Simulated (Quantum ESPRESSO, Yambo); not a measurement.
Related calculations, starting from GeSe (puckered monolayer (GeS type)).

The cell holds 4 atoms: 2 Ge and 2 Se. Its edges and angles: a = 4.264 Å, b = 3.978 Å, c = 14.000 Å, α = 90.0°, β = 90.0°, γ = 90.0°. Vacuum lies along c.

```xyz
4
Lattice="4.2643 0.0000 0.0000 0.0000 3.9778 0.0000 0.0000 0.0000 14.0000" Properties=species:S:1:pos:R:3
Ge    0.3937    0.0000    8.2097
Se    2.1649    1.9889    8.3059
Ge    2.5258    1.9889    5.7903
Se    0.0327    0.0000    5.6941
```

The structure was relaxed with PBE. The runs that relaxed it are not among those shown.

Binding of the lowest exciton below the direct gap on several meshes. Program: Yambo 5.3.0.

```csv
run,100 / in-plane k points,binding (eV)
12×14×1,0.5952,0.437
8×8×1,1.562,0.572
6×8×1,2.083,0.649
6×6×1,2.778,0.696
```

Question: Fit the values against 100 / in-plane k points by a straight line and predict the withheld run, 10×10×1 (100 / in-plane k points = 1). How good is the prediction?

Least squares: the means are x = 1.755 and y = 0.588 eV; Σ(x − x̄)(y − ȳ) = 0.3083 and Σ(x − x̄)² = 2.536, so the slope is 0.1216.

binding: 0.375 +0.1216 x eV, with an r.m.s. residual of 0.015 eV. It predicts 0.497 eV; the run gave 0.503 eV, a miss of +0.006 eV, 2 % of the range of the series. The prediction is good.

With all rows in place the slope between neighbours lies between +0.06786 and +0.1619, so the series is no line and its intercept is not to be trusted; the two rows nearest to it give 0.341 eV.

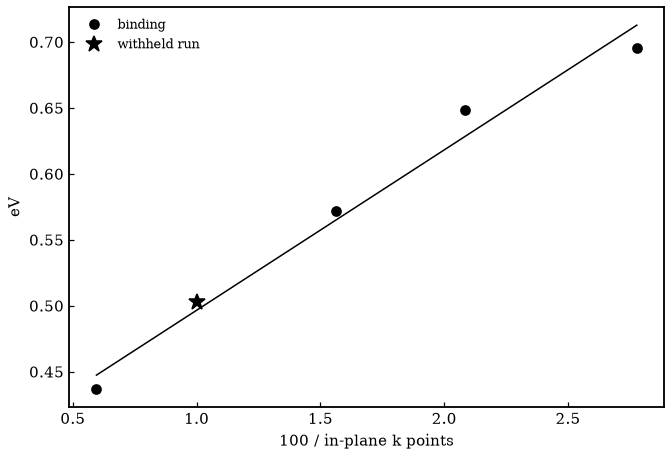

The fit and the withheld run.

Limits: not at the basis limit; no spin-orbit coupling.

Wall times in the study that this comes from, which may hold more runs than are used here (PBE, GeSe, 4 atoms, cutoff 116 Ry), on shared hosts:

| program | run | k-mesh | bands | hardware | wall time |
| --- | --- | --- | --- | --- | --- |
| Quantum ESPRESSO's pw.x | SCF | 8×8×1 | – | 8 MPI ranks of Arm Neoverse V1 | 2.6 min |
| Quantum ESPRESSO's pw.x | states at fixed density | 6×8×1 | 74 | 8 MPI ranks of Arm Neoverse V1 | 38 s |
| Quantum ESPRESSO's pw.x | states at fixed density | 8×8×1 | 74 | 8 MPI ranks of Arm Neoverse V1 | 52 s |
| Quantum ESPRESSO's pw.x | states at fixed density | 10×10×1 | 74 | 8 MPI ranks of Arm Neoverse V1 | 66 s |
| Quantum ESPRESSO's pw.x | states at fixed density | 12×14×1 | 74 | 8 MPI ranks of Arm Neoverse V1 | 1.7 min |

Each time is that of one step. Some steps read the files of earlier runs, which need not all be listed here.

[Paths, hosts, dates, memory and timing lines, banners, echoed tables and standing remarks are left out of the program output.]

[Logs are printed without paths, hosts, clocks, repeated set-up lines and the standing remarks that a program may print on its own settings, such as how far it seeks lower states.]

[Runs of the session that timed out or met a known fault of the program may be left out.]

[Hosts, paths, dates, database ids (printed as entryN), source tags and the programs' standing remarks are cut or masked in the printed files.]

[This study's Quantum ESPRESSO runs used version 7.5.]
